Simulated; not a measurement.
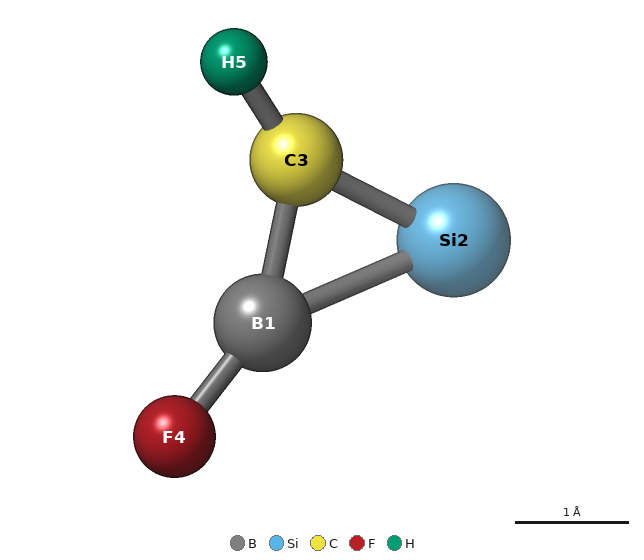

Orthographic view. Atoms fade into the background with distance from the viewer. The species is neutral and a spin doublet. Computed geometry: PBE-D4/def2-SVP optimisation. No frequency run is at hand to confirm it as a minimum.

Give the geometry as a Z-matrix, atoms in numerical order, with these reference atoms: 2 to 1; 3 to 1, 2; 4 to 1, 3, 2; 5 to 3, 1, 4.

```
B  
Si   1   2.032
C    1   1.480   2    58.3
F    1   1.318   3   150.8   2   180.0
H    3   1.104   1   132.0   4     0.0
```

Run time: the calculation behind this (5 atoms in its input) took 11 s of wall time on 2 threads of Intel Xeon at 2.6 GHz. The host was shared, so the time is rough. The program was a development build.
